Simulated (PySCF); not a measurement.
# NH3: geometry relaxation

System: NH3.
Method: RKS PBE0-D4/def2-TZVP, density fitting (PySCF 2.14.0).

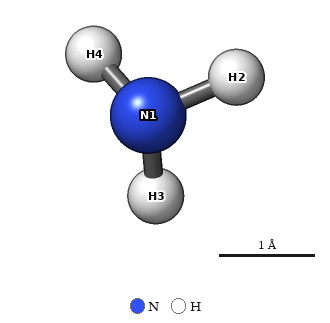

**Figure 1.** The starting structure (ball-and-stick view, seen at a tilt; atoms are numbered from 1 in the order of the input). Bond lengths as drawn: H–N 1.01 Å.

**Input file**
```python
import json, numpy as np
from pyscf import gto, scf, dft, mp, cc
EV, BOHR = 27.211386245988, 0.529177210903
mol = gto.M(atom="""
N 0.579489 -1.988996 -0.446491
H 0.787281 -1.866634 0.537732
H -0.181698 -2.653893 -0.509404
H 1.388556 -2.421362 -0.875184
""", basis="def2-tzvp", charge=0, spin=0, max_memory=8670, verbose=0)
def mean_field(mol, dm=None):
    mf = dft.RKS(mol, xc="pbe0").density_fit()
    mf.conv_tol = 1e-9; mf.grids.level = 4
    mf.kernel(dm0=dm)
    if not mf.converged: mf = mf.newton().run(mf.mo_coeff, mf.mo_occ)
    assert mf.converged
    return mf
def d4(mol):
    from pyscf.dispersion.dftd4 import DFTD4Dispersion
    real = gto.M(atom=[(mol.atom_pure_symbol(i), mol.atom_coord(i)) for i in range(4)], unit='B', charge=mol.charge, spin=None, basis='def2-svp', verbose=0)
    r = DFTD4Dispersion(real, xc="pbe0", atm=True).get_dispersion(grad=True); return r["energy"], r["gradient"]
def energy_and_gradient(mol, dm=None):
    mf = mean_field(mol, dm); e, g = d4(mol)
    return mf, (mf.e_tot + e) * EV, (mf.nuc_grad_method().kernel()[:4] + g) * EV / BOHR
out = {}
# rational-function steps on a BFGS-updated Hessian; the first Hessian (eV/A^2) comes from GFN2-xTB
H = np.load("h0.npy"); x = mol.atom_coords(unit="A").ravel(); dm = old = None; trust = 0.2; steps = []
for it in range(90):
    mol.set_geom_(x.reshape(-1, 3), unit="A"); mf, e, g = energy_and_gradient(mol, dm); g = g.ravel(); dm = mf.make_rdm1()
    print(f"relax step {it + 1}: E = {e:.6f} eV, largest force component {abs(g).max():.4f} eV/A", flush=True); steps.append([e, x.reshape(-1, 3).tolist(), (-g).reshape(-1, 3).tolist()])
    if abs(g).max() < 0.008: out['converged'] = True; break
    if old is not None:
        s, z = x - old[0], g - old[1]
        if s @ z > 1e-8: H = H + np.outer(z, z) / (s @ z) - np.outer(H @ s, H @ s) / (s @ H @ s)
        trust = max(0.03, trust / 2) if e > old[2] + 1e-4 else min(0.35, trust * 1.3)
    w, V = np.linalg.eigh(H); w = np.maximum(abs(w), 0.08); f = V.T @ g; M = np.diag(np.append(w, 0.0)); M[-1, :-1] = M[:-1, -1] = f
    dx = V @ (-f / (w - np.linalg.eigvalsh(M)[0])); big = np.linalg.norm(dx.reshape(-1, 3), axis=1).max(); dx *= min(1, trust / big)
    old = (x, g, e); x = x + dx
out.update(energy=e, forces=steps[-1][2], positions=steps[-1][1], steps=steps)
out['s2'] = mf.spin_square()[0]; out['nelec'] = mol.nelec
print(f"Total energy {out['energy']:.6f} eV, <S^2> {out['s2']:.4f}")
json.dump(out, open("out.json", "w"), default=float)
```

Hardware: 4 threads of Intel Xeon @ 2.50GHz, 180 GiB of memory available, shared host.

Run as:
```bash
OMP_NUM_THREADS=4 python run.py
```

**Output**
```
relax step 1: E = -1537.809275 eV, largest force component 0.0453 eV/A
relax step 2: E = -1537.809355 eV, largest force component 0.0046 eV/A
Total energy -1537.809355 eV, <S^2> 0.0000
```

**Trajectory as extended XYZ (Å, eV, eV/Å), 2 frames, from step=1 to step=2**
```
4
Properties=species:S:1:pos:R:3:forces:R:3 step=1 energy=-1537.80928
N     0.5795   -1.9890   -0.4465   -0.0185   0.0067   0.0208
H     0.7873   -1.8666    0.5377    0.0109  -0.0147  -0.0453
H    -0.1817   -2.6539   -0.5094    0.0052   0.0042   0.0007
H     1.3886   -2.4214   -0.8752    0.0024   0.0038   0.0238
4
Properties=species:S:1:pos:R:3:forces:R:3 step=2 energy=-1537.80936
N     0.5784   -1.9884   -0.4469    0.0026   0.0046  -0.0041
H     0.7885   -1.8675    0.5361   -0.0010  -0.0016   0.0020
H    -0.1819   -2.6541   -0.5094    0.0007  -0.0020   0.0014
H     1.3886   -2.4210   -0.8732   -0.0023  -0.0010   0.0007
```

**Summary**

```json
{"quantity": "outcome", "value": "converged"}
{"quantity": "total energy", "value": "−1537.8094 eV"}
{"quantity": "largest force (length of the vector) at the end", "value": "0.007 eV/Å"}
{"quantity": "wall time", "value": "6.9 s (CPU time 18 s)"}
{"quantity": "peak memory", "value": "0.51 GiB"}
```
